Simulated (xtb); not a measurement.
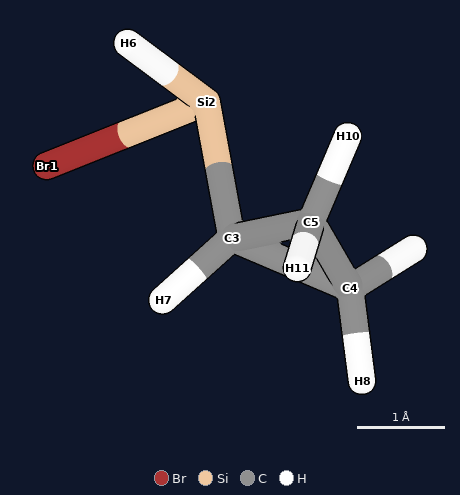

Fig. 1: The structure (stick view, seen at a tilt; atoms are numbered from 1 in the order of the input).

## Calculation of the molecule and its ions of C₃H₆BrSi (charge −1) (part 1 of 2)

System: C₃H₆BrSi, charge −1.
Method: GFN1-xTB (xtb 6.7.1).

The geometry was optimised with GFN2-xTB.

The input (coord)
```
$coord
     -4.818366980787      2.977849324447      3.507823016098  br
     -1.528240414246      3.073828514316      0.325410838661  si
     -0.287691905213     -0.281682576137      0.655961732380  c
     -0.260234184622     -1.867635226229     -1.682442066016  c
      2.142741555452     -0.734593236426     -0.712048803759  c
      0.300806604518      4.310219625875      2.108858766037  h
     -0.517595985535     -1.333050602834      2.415825877722  h
     -0.484828134534     -3.902549009010     -1.545399127458  h
     -1.062687486183     -1.082265048834     -3.395100852764  h
      2.956514316500      0.831007063304     -1.756141384876  h
      3.559601511913     -1.991128828473      0.077214209452  h
$end
```

Machine: 1 thread of Intel Xeon @ 2.50GHz (Skylake/Cascade Lake), 189 GiB of memory available, shared host.

Run as:
```bash
xtb coord --vipea --acc 1000 --chrg -1 > out.txt
```

Log
```
* xtb version 6.7.1
   ID    Z sym.   atoms
    1   35 br     1
    2   14 si     2
    3    6 c      3-5
    4    1 h      6-11

           -------------------------------------------------
          |                Calculation Setup                |
           -------------------------------------------------

          program call               : xtb coord --vipea --acc 1000 --chrg -1
          coordinate file            : coord
          omp threads                :                     1

           -------------------------------------------------
          |                 G F N 1 - x T B                 |
           -------------------------------------------------

      * Hamiltonian:
        H0-scaling (s, p, d)           1.850000    2.250000    2.000000
        zeta-weighting                 0.000000
      * Dispersion:
        s8                             2.400000
        a1                             0.630000
        a2                             5.000000
        s9                             0.000000
      * Repulsion:
        kExp                           1.500000
        rExp                           1.000000
      * Coulomb:
        alpha                          2.000000
        third order                    atomic
        anisotropic                    false
      * Halogen bond correction:
        rad-scale                      1.300000
        damping                        0.440000

          ...................................................
          :                      SETUP                      :
          :.................................................:
          :  # basis functions                  44          :
          :  # atomic orbitals                  42          :
          :  # shells                           24          :
          :  # electrons                        30          :
          :  # halogen bonds                     0          :
          :  max. iterations                   250          :
          :  Hamiltonian                  GFN1-xTB          :
          :  restarted?                      false          :
          :  GBSA solvation                  false          :
          :  PC potential                    false          :
          :  electronic temp.          300.0000000     K    :
          :  accuracy                 1000.0000000          :
          :  -> integral cutoff          0.2000000E+02      :
          :  -> integral neglect         0.1000000E-04      :
          :  -> SCF convergence          0.1000000E-02 Eh   :
          :  -> wf. convergence          0.2000000E-01 e    :
          :  Broyden damping             0.4000000          :
          :  net charge                         -1          :
          :  unpaired electrons                  0          :
          ...................................................

 iter      E             dE          RMSdq      gap      omega  full diag
   1    -14.8935275 -0.148935E+02  0.129E+01    0.98       0.0  T
   2    -12.5895355  0.230399E+01  0.873E+00    0.25       1.0  T
   3    -15.7215099 -0.313197E+01  0.797E+00    1.25       1.0  T
   4    -47.9586081 -0.322371E+02  0.191E+01    0.36       1.0  T
   5    -86.3504591 -0.383919E+02  0.251E+01    0.37       1.0  T
   6    -86.3154947  0.349644E-01  0.251E+01    0.37       1.0  T
   7    -83.3517289  0.296377E+01  0.249E+01    0.23       1.0  T
   8    -48.2302268  0.351215E+02  0.193E+01    0.03       1.0  T
   9    -21.2757984  0.269544E+02  0.116E+01    0.29       1.0  T
  10    -22.5825764 -0.130678E+01  0.178E+01    0.05       1.0  T
  11    -19.2067776  0.337580E+01  0.147E+01    0.20       1.0  T
  12    -16.9849109  0.222187E+01  0.107E+01    0.17       1.0  T
  13    -15.7009166  0.128399E+01  0.540E+00    0.50       1.0  T
  14    -15.6659118  0.350048E-01  0.477E+00    0.36       1.0  T
  15    -15.5644095  0.101502E+00  0.287E+00    1.16       1.0  T
  16    -15.6304105 -0.660010E-01  0.387E+00    1.14       1.0  T
  17    -15.6576051 -0.271947E-01  0.350E+00    1.39       1.0  T
  18    -15.6728043 -0.151991E-01  0.323E+00    1.53       1.0  T
  19    -15.6965230 -0.237187E-01  0.210E+00    2.39       1.0  T
  20    -15.6886235  0.789944E-02  0.194E+00    2.77       1.0  T
  21    -15.6860452  0.257834E-02  0.180E+00    2.97       1.0  T
  22    -15.6826629  0.338227E-02  0.156E+00    3.17       1.0  T
  23    -15.6780208  0.464211E-02  0.130E+00    3.27       1.0  T
  24    -15.6724107  0.561015E-02  0.105E+00    3.34       1.0  T
  25    -15.6676941  0.471661E-02  0.891E-01    3.39       1.0  T
  26    -15.6636968  0.399731E-02  0.816E-01    3.42       1.0  T
  27    -15.6629239  0.772828E-03  0.837E-01    3.42       1.0  T
  28    -15.6621524  0.771476E-03  0.829E-01    3.43       1.0  T
  29    -15.6617632  0.389294E-03  0.829E-01    3.43       1.0  T
  30    -15.6617645 -0.136015E-05  0.829E-01    3.43       1.0  T
  31    -15.6572618  0.450273E-02  0.892E-01    3.45       1.0  T
  32    -15.6567108  0.551037E-03  0.917E-01    3.46       1.0  T
  33    -15.6579751 -0.126438E-02  0.857E-01    3.45       1.0  T
  34    -15.6653846 -0.740946E-02  0.736E-01    3.43       1.0  T
  35    -15.7153440 -0.499594E-01  0.136E+00    3.28       1.0  T
  36    -15.9498023 -0.234458E+00  0.280E+00    2.62       1.0  T
  37    -17.0128592 -0.106306E+01  0.521E+00    1.29       1.0  T
  38    -34.7862114 -0.177734E+02  0.153E+01    0.20       1.0  T
  39   -181.7305678 -0.146944E+03  0.319E+01    0.58       1.0  T
  40   -184.0307546 -0.230019E+01  0.302E+01    0.37       1.0  T
  41   -112.9040006  0.711268E+02  0.249E+01    0.44       1.0  T
  42    -16.1677959  0.967362E+02  0.176E+01    2.14       1.0  T
  43   -185.4836788 -0.169316E+03  0.312E+01    1.22       1.0  T
  44   -183.8971853  0.158649E+01  0.304E+01    1.10       1.0  T
  45     -6.2390226  0.177658E+03  0.185E+01    0.90       1.0  T
  46     -5.2898181  0.949204E+00  0.231E+01    0.51       1.0  T
  47    -40.3383648 -0.350485E+02  0.307E+01    1.03       1.0  T
  48   -161.9389018 -0.121601E+03  0.352E+01    0.21       1.0  T
  49    -16.1759338  0.145763E+03  0.169E+01    2.17       1.0  T
  50   -185.5417805 -0.169366E+03  0.300E+01    1.24       1.0  T
  51   -175.2157036  0.103261E+02  0.312E+01    1.57       1.0  T
  52   -174.6622229  0.553481E+00  0.301E+01    2.35       1.0  T
  53   -174.1965076  0.465715E+00  0.324E+01    2.62       1.0  T
  54   -179.6604075 -0.546390E+01  0.265E+01    0.87       1.0  T
  55    -13.9000850  0.165760E+03  0.178E+01    0.40       1.0  T
  56   -189.3280676 -0.175428E+03  0.232E+01    1.23       1.0  T
  57    -15.1294264  0.174199E+03  0.356E+01    0.18       1.0  T
  58    -15.6238888 -0.494462E+00  0.336E+00    3.27       1.0  T
  59    -15.9972577 -0.373369E+00  0.977E+00    2.40       1.0  T
  60    -16.6440444 -0.646787E+00  0.103E+01    1.98       1.0  T
  61    -36.9455094 -0.203015E+02  0.265E+01    1.04       1.0  T
  62   -174.4093038 -0.137464E+03  0.324E+01    0.27       1.0  T
  63     -1.4009774  0.173008E+03  0.239E+01    0.25       1.0  T
  64    -15.5389712 -0.141380E+02  0.608E+00    2.75       1.0  T
  65   -187.2900230 -0.171751E+03  0.532E+01    2.35       1.0  T
  66   -179.9219202  0.736810E+01  0.258E+01    1.38       1.0  T
  67   -180.3123825 -0.390462E+00  0.282E+01    0.27       1.0  T
  68   -188.6744541 -0.836207E+01  0.233E+01    0.58       1.0  T
  69    -14.8235897  0.173851E+03  0.238E+01    2.25       1.0  T
  70   -169.1578754 -0.154334E+03  0.460E+01    2.21       1.0  T
  71   -182.7021708 -0.135443E+02  0.210E+01    0.27       1.0  T
  72   -189.3842532 -0.668208E+01  0.188E+01    0.91       1.0  T
  73   -189.0382684  0.345985E+00  0.173E+01    0.09       1.0  T
  74   -186.6904176  0.234785E+01  0.186E+01    1.01       1.0  T
  75   -189.1033116 -0.241289E+01  0.158E+01    0.20       1.0  T
  76   -188.9337401  0.169572E+00  0.142E+01    0.11       1.0  T
  77   -186.4983949  0.243535E+01  0.142E+01    0.68       1.0  T
  78   -188.7662454 -0.226785E+01  0.139E+01    0.31       1.0  T
  79   -185.1697730  0.359647E+01  0.219E+01    0.22       1.0  T
  80   -184.5824290  0.587344E+00  0.241E+01    0.47       1.0  T
  81   -188.8857904 -0.430336E+01  0.176E+01    0.28       1.0  T
  82   -187.1751805  0.171061E+01  0.175E+01    0.47       1.0  T
  83   -187.8607109 -0.685530E+00  0.165E+01    0.50       1.0  T
  84   -188.3597250 -0.499014E+00  0.160E+01    0.37       1.0  T
  85   -187.4047705  0.954954E+00  0.177E+01    0.58       1.0  T
  86   -186.3912834  0.101349E+01  0.204E+01    0.41       1.0  T
  87   -186.2630620  0.128221E+00  0.213E+01    0.24       1.0  T
  88   -185.0111844  0.125188E+01  0.229E+01    0.11       1.0  T
  89   -187.0791240 -0.206794E+01  0.195E+01    0.43       1.0  T
  90   -186.5526307  0.526493E+00  0.202E+01    0.41       1.0  T
  91   -186.8993549 -0.346724E+00  0.197E+01    0.45       1.0  T
  92   -186.3627459  0.536609E+00  0.208E+01    0.37       1.0  T
  93   -186.0009564  0.361790E+00  0.217E+01    0.27       1.0  T
  94   -185.5500779  0.450879E+00  0.224E+01    0.19       1.0  T
  95   -185.6513324 -0.101255E+00  0.223E+01    0.20       1.0  T
  96   -185.7318352 -0.805028E-01  0.221E+01    0.23       1.0  T
  97   -186.4614657 -0.729630E+00  0.208E+01    0.34       1.0  T
  98   -186.7063370 -0.244871E+00  0.201E+01    0.42       1.0  T
  99   -187.0024109 -0.296074E+00  0.194E+01    0.48       1.0  T
 100   -186.9879856  0.144254E-01  0.194E+01    0.49       1.0  T
 101   -186.8491213  0.138864E+00  0.200E+01    0.45       1.0  T
 102   -186.7362927  0.112829E+00  0.203E+01    0.41       1.0  T
 103   -186.7337847  0.250802E-02  0.203E+01    0.41       1.0  T
 104   -186.5820746  0.151710E+00  0.207E+01    0.38       1.0  T
 105   -186.5279986  0.540761E-01  0.209E+01    0.37       1.0  T
 106   -186.5709286 -0.429301E-01  0.208E+01    0.38       1.0  T
 107   -186.6141790 -0.432504E-01  0.207E+01    0.38       1.0  T
 108   -186.6127569  0.142206E-02  0.208E+01    0.35       1.0  T
 109   -186.6606112 -0.478542E-01  0.208E+01    0.34       1.0  T
 110   -187.0878944 -0.427283E+00  0.196E+01    0.39       1.0  T
 111   -187.5771747 -0.489280E+00  0.179E+01    0.48       1.0  T
 112   -187.9713591 -0.394184E+00  0.163E+01    0.55       1.0  T
 113   -188.3551685 -0.383809E+00  0.149E+01    0.57       1.0  T
 114   -189.0480850 -0.692917E+00  0.136E+01    0.18       1.0  T
 115   -188.8298640  0.218221E+00  0.127E+01    0.17       1.0  T
 116   -189.5590624 -0.729198E+00  0.113E+01    0.53       1.0  T
 117   -189.5828669 -0.238045E-01  0.106E+01    0.43       1.0  T
 118   -188.2357096  0.134716E+01  0.130E+01    0.69       1.0  T
 119   -189.3494665 -0.111376E+01  0.110E+01    0.37       1.0  T
 120   -189.5463401 -0.196874E+00  0.105E+01    0.23       1.0  T
 121   -189.7104532 -0.164113E+00  0.865E+00    0.71       1.0  T
 122   -189.4931824  0.217271E+00  0.893E+00    0.46       1.0  T
 123   -188.9021364  0.591046E+00  0.972E+00    0.60       1.0  T
 124   -189.6892657 -0.787129E+00  0.879E+00    0.33       1.0  T
 125   -189.7660894 -0.768236E-01  0.759E+00    0.62       1.0  T
 126   -189.6414313  0.124658E+00  0.770E+00    0.48       1.0  T
 127   -189.5622635  0.791677E-01  0.779E+00    0.42       1.0  T
 128   -189.7670122 -0.204749E+00  0.707E+00    0.51       1.0  T
 129   -189.8113662 -0.443540E-01  0.633E+00    0.67       1.0  T
 130   -189.8185719 -0.720561E-02  0.602E+00    0.67       1.0  T
 131   -189.8279605 -0.938867E-02  0.568E+00    0.70       1.0  T
 132   -189.8269483  0.101223E-02  0.550E+00    0.70       1.0  T
 133   -189.8180461  0.890223E-02  0.550E+00    0.68       1.0  T
 134   -189.8121873  0.585873E-02  0.556E+00    0.66       1.0  T
 135   -189.8137540 -0.156669E-02  0.559E+00    0.66       1.0  T
 136   -189.8167627 -0.300864E-02  0.557E+00    0.66       1.0  T
 137   -189.8185550 -0.179236E-02  0.555E+00    0.67       1.0  T
 138   -189.8205783 -0.202329E-02  0.553E+00    0.67       1.0  T
 139   -189.8231749 -0.259651E-02  0.550E+00    0.68       1.0  T
 140   -189.8260941 -0.291921E-02  0.545E+00    0.69       1.0  T
 141   -189.8289052 -0.281116E-02  0.540E+00    0.71       1.0  T
 142   -189.8314842 -0.257894E-02  0.537E+00    0.72       1.0  T
 143   -189.8365313 -0.504716E-02  0.534E+00    0.74       1.0  T
 144   -189.8488655 -0.123342E-01  0.525E+00    0.78       1.0  T
 145   -189.8659648 -0.170993E-01  0.504E+00    0.82       1.0  T
 146   -189.8775464 -0.115815E-01  0.478E+00    0.85       1.0  T
 147   -189.8778880 -0.341634E-03  0.454E+00    0.86       1.0  T
 148   -189.8626916  0.151964E-01  0.438E+00    0.86       1.0  T
 149   -189.8432030  0.194886E-01  0.431E+00    0.84       1.0  T
 150   -189.8387282  0.447486E-02  0.423E+00    0.83       1.0  T
 151   -189.8412787 -0.255052E-02  0.409E+00    0.84       1.0  T
 152   -189.8030146  0.382640E-01  0.426E+00    0.81       1.0  T
 153   -189.7174241  0.855905E-01  0.486E+00    0.75       1.0  T
 154   -189.6628268  0.545973E-01  0.532E+00    0.71       1.0  T
 155   -189.6859490 -0.231221E-01  0.534E+00    0.69       1.0  T
 156   -189.7419311 -0.559821E-01  0.506E+00    0.71       1.0  T
 157   -189.7655022 -0.235711E-01  0.480E+00    0.74       1.0  T
 158   -189.7291887  0.363135E-01  0.487E+00    0.74       1.0  T
 159   -189.6731952  0.559935E-01  0.518E+00    0.72       1.0  T
 160   -189.6590653  0.141300E-01  0.533E+00    0.71       1.0  T
 161   -189.6760824 -0.170171E-01  0.530E+00    0.70       1.0  T
 162   -189.7112532 -0.351709E-01  0.510E+00    0.71       1.0  T
```

Time and hardware: the xtb run behind this (11 atoms in its input) took 0.47 s of wall time on one thread of Intel Xeon at 2.5 GHz (Skylake/Cascade Lake). The machine was shared with other jobs, which can slow a run.
